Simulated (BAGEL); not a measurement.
**HF/STO-3G (density fitting with cc-pvqz-jkfit) run of C6H8 (1,3-Cyclohexadiene)**

What is the vertical singlet–triplet gap of C6H8 (1,3-Cyclohexadiene) at HF/STO-3G (density fitting with cc-pvqz-jkfit)? 

Program for the calculation: BAGEL 1.2.2.

3 further runs of the same task are left out: 3 set aside as unsound or not needed. Runs told in other sessions of the task aren't counted.

## 1. Starting point

C6H8 has 14 atoms, charge 0, and is taken as a singlet. SMILES: `C1=CCCC=C1`. The shape is that of a PBE0-D4/def2-TZVP optimisation.

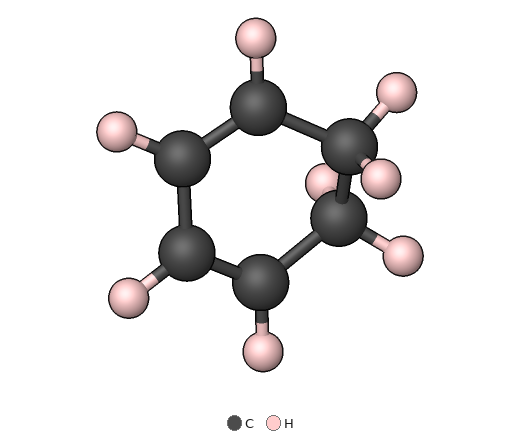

The structure, seen from a chosen angle (carbon dark grey, hydrogen pink).

## 2. A single-point energy at HF/STO-3G (density fitting with cc-pvqz-jkfit)

Contents of input.json:

```json
{ "bagel" : [

{
  "title" : "molecule",
  "basis" : "sto-3g",
  "df_basis" : "cc-pvqz-jkfit",
  "angstrom" : "true",
  "geometry" : [
    { "atom" : "C", "xyz" : [      -0.368800,      -1.509750,       0.053650 ] },
    { "atom" : "C", "xyz" : [       0.417410,      -0.957880,       0.981200 ] },
    { "atom" : "C", "xyz" : [       0.929420,       0.439410,       0.800870 ] },
    { "atom" : "C", "xyz" : [      -0.059100,       1.301560,       0.025840 ] },
    { "atom" : "C", "xyz" : [      -0.609540,       0.573900,      -1.163530 ] },
    { "atom" : "C", "xyz" : [      -0.762120,      -0.752170,      -1.127710 ] },
    { "atom" : "H", "xyz" : [      -0.705760,      -2.535870,       0.154260 ] },
    { "atom" : "H", "xyz" : [       0.744910,      -1.532050,       1.841590 ] },
    { "atom" : "H", "xyz" : [       1.155780,       0.899310,       1.765970 ] },
    { "atom" : "H", "xyz" : [       1.883990,       0.389860,       0.254650 ] },
    { "atom" : "H", "xyz" : [       0.413370,       2.239770,      -0.275330 ] },
    { "atom" : "H", "xyz" : [      -0.899610,       1.579070,       0.680470 ] },
    { "atom" : "H", "xyz" : [      -0.938120,       1.145490,      -2.025230 ] },
    { "atom" : "H", "xyz" : [      -1.201810,      -1.280690,      -1.966710 ] }
  ]
},

{
  "title" : "hf"
},

{
  "title" : "print",
  "file" : "orbitals.molden",
  "orbitals" : "true"
}

]}
```

On the command line:

```bash
$ BAGEL_NUM_THREADS=1 BAGEL input.json > input.out
```

The log of the run:

```text
* using 1 threads per process

  ===============================================================
  ===============================================================

  *** Geometry ***

  { "atom" : "C", "xyz" : [     -0.696931,     -2.853014,      0.101384 ] },
  { "atom" : "C", "xyz" : [      0.788791,     -1.810131,      1.854199 ] },
  { "atom" : "C", "xyz" : [      1.756349,      0.830365,      1.513425 ] },
  { "atom" : "C", "xyz" : [     -0.111683,      2.459592,      0.048831 ] },
  { "atom" : "C", "xyz" : [     -1.151864,      1.084514,     -2.198753 ] },
  { "atom" : "C", "xyz" : [     -1.440198,     -1.421395,     -2.131063 ] },
  { "atom" : "H", "xyz" : [     -1.333693,     -4.792100,      0.291509 ] },
  { "atom" : "H", "xyz" : [      1.407676,     -2.895155,      3.480101 ] },
  { "atom" : "H", "xyz" : [      2.184108,      1.699450,      3.337200 ] },
  { "atom" : "H", "xyz" : [      3.560225,      0.736729,      0.481219 ] },
  { "atom" : "H", "xyz" : [      0.781156,      4.232552,     -0.520298 ] },
  { "atom" : "H", "xyz" : [     -1.700017,      2.984010,      1.285902 ] },
  { "atom" : "H", "xyz" : [     -1.772790,      2.164662,     -3.827130 ] },
  { "atom" : "H", "xyz" : [     -2.271092,     -2.420153,     -3.716543 ] },

  Number of auxiliary basis functions:     1044

  Since a DF basis is specified, we compute 2- and 3-index integrals:
    o Being stored without compression. Storage requirement is 0.012 GB

  Number of basis functions:       38
  Number of electrons      :       44

    * METHOD: MOLECULE                             1.38

  *** RHF ***

  === Nuclear Repulsion ===
   220.2384355507

      * DIIS with orbital gradients will be used.

  === RHF iteration (sto-3g) ===
      0       -228.99925968          0.00718033           0.09
      1       -229.03697523          0.00189727           0.09
      2       -229.03959769          0.00046978           0.09
      3       -229.03970132          0.00011266           0.09
      4       -229.03970762          0.00003606           0.09
      5       -229.03970860          0.00000325           0.09
      6       -229.03970861          0.00000064           0.09
      7       -229.03970861          0.00000010           0.09
      8       -229.03970861          0.00000003           0.09
      9       -229.03970861          0.00000001           0.09
    * SCF iteration converged.

    * Permanent dipole moment:
           (   -0.055842,    -0.111479,    -0.052915) a.u.

    * METHOD: HF                                   1.07

    * METHOD: PRINT                                0.00

  ===============================================================
```

Wall time 2.6 s (1 thread of Arm Neoverse V1, shared host); peak memory 0.12 GiB.

## 3. The triplet at the same level

Contents of hf.json:

```json
{ "bagel": [

{
  "title": "molecule",
  "basis": "sto-3g",
  "df_basis": "cc-pvqz-jkfit",
  "angstrom": true,
  "geometry": [
    { "atom": "C", "xyz": [      -0.368800,      -1.509750,       0.053650 ] },
    { "atom": "C", "xyz": [       0.417410,      -0.957880,       0.981200 ] },
    { "atom": "C", "xyz": [       0.929420,       0.439410,       0.800870 ] },
    { "atom": "C", "xyz": [      -0.059100,       1.301560,       0.025840 ] },
    { "atom": "C", "xyz": [      -0.609540,       0.573900,      -1.163530 ] },
    { "atom": "C", "xyz": [      -0.762120,      -0.752170,      -1.127710 ] },
    { "atom": "H", "xyz": [      -0.705760,      -2.535870,       0.154260 ] },
    { "atom": "H", "xyz": [       0.744910,      -1.532050,       1.841590 ] },
    { "atom": "H", "xyz": [       1.155780,       0.899310,       1.765970 ] },
    { "atom": "H", "xyz": [       1.883990,       0.389860,       0.254650 ] },
    { "atom": "H", "xyz": [       0.413370,       2.239770,      -0.275330 ] },
    { "atom": "H", "xyz": [      -0.899610,       1.579070,       0.680470 ] },
    { "atom": "H", "xyz": [      -0.938120,       1.145490,      -2.025230 ] },
    { "atom": "H", "xyz": [      -1.201810,      -1.280690,      -1.966710 ] }
  ]
},

{ "title": "uhf", "nopen": 2 },

{ "title": "print", "file": "orbitals.molden", "orbitals": true }

]}
```

On the command line:

```bash
$ BAGEL_NUM_THREADS=1 BAGEL hf.json > hf.out
```

The log of the run:

```text
* using 1 threads per process

  ===============================================================
  ===============================================================

  *** Geometry ***

  { "atom" : "C", "xyz" : [     -0.696931,     -2.853014,      0.101384 ] },
  { "atom" : "C", "xyz" : [      0.788791,     -1.810131,      1.854199 ] },
  { "atom" : "C", "xyz" : [      1.756349,      0.830365,      1.513425 ] },
  { "atom" : "C", "xyz" : [     -0.111683,      2.459592,      0.048831 ] },
  { "atom" : "C", "xyz" : [     -1.151864,      1.084514,     -2.198753 ] },
  { "atom" : "C", "xyz" : [     -1.440198,     -1.421395,     -2.131063 ] },
  { "atom" : "H", "xyz" : [     -1.333693,     -4.792100,      0.291509 ] },
  { "atom" : "H", "xyz" : [      1.407676,     -2.895155,      3.480101 ] },
  { "atom" : "H", "xyz" : [      2.184108,      1.699450,      3.337200 ] },
  { "atom" : "H", "xyz" : [      3.560225,      0.736729,      0.481219 ] },
  { "atom" : "H", "xyz" : [      0.781156,      4.232552,     -0.520298 ] },
  { "atom" : "H", "xyz" : [     -1.700017,      2.984010,      1.285902 ] },
  { "atom" : "H", "xyz" : [     -1.772790,      2.164662,     -3.827130 ] },
  { "atom" : "H", "xyz" : [     -2.271092,     -2.420153,     -3.716543 ] },

  Number of auxiliary basis functions:     1044

  Since a DF basis is specified, we compute 2- and 3-index integrals:
    o Being stored without compression. Storage requirement is 0.012 GB

  Number of basis functions:       38
  Number of electrons      :       44

    * METHOD: MOLECULE                             1.37

  *** Open-shell HF ***

  === Nuclear Repulsion ===
   220.2384355507

      * DIIS with orbital gradients will be used.

  === UHF iteration (sto-3g) ===
      0       -228.86207129          0.01533022           0.19
      1       -228.91621062          0.00514554           0.18
      2       -228.92549664          0.00242114           0.18
      3       -228.92915379          0.00107489           0.18
      4       -228.93011141          0.00035061           0.18
      5       -228.93025101          0.00003445           0.18
      6       -228.93025909          0.00000562           0.18
      7       -228.93026008          0.00000235           0.18
      8       -228.93026036          0.00000155           0.18
      9       -228.93026041          0.00000125           0.18
     10       -228.93026044          0.00000141           0.18
     11       -228.93026043          0.00000093           0.18
     12       -228.93026044          0.00000046           0.18
     13       -228.93026044          0.00000018           0.18
     14       -228.93026044          0.00000009           0.18
     15       -228.93026044          0.00000005           0.18
     16       -228.93026044          0.00000003           0.18
     17       -228.93026044          0.00000001           0.18
     18       -228.93026044          0.00000001           0.18
    * SCF iteration converged.

    * S^2 (UHF) is 2.0192

    * Permanent dipole moment:
           (   -0.037349,    -0.074532,    -0.035319) a.u.

    * METHOD: UHF                                  3.62

    * METHOD: PRINT                                0.00

  ===============================================================
```

Run time: 5.4 s. Hardware: 1 thread of Arm Neoverse V1, shared host; peak memory 0.12 GiB.

## 4. What came out

At HF/STO-3G (density fitting with cc-pvqz-jkfit):

```
                                        quantity          value
                           singlet: total energy  -229.03971 Eh
                          singlet: dipole moment         0.34 D
                            singlet: HOMO energy       -6.57 eV
                            singlet: LUMO energy        6.82 eV
                          singlet: HOMO–LUMO gap       13.40 eV
                           triplet: total energy  -228.93026 Eh
                          triplet: dipole moment         0.23 D
                                   triplet: ⟨S²⟩          2.019
vertical energy of the triplet above the singlet       2.978 eV
```

**Reading.** At this shape the triplet lies 2.98 eV (69 kcal/mol) above the singlet. In a minimal basis such a difference can be off by several eV, whatever the method.
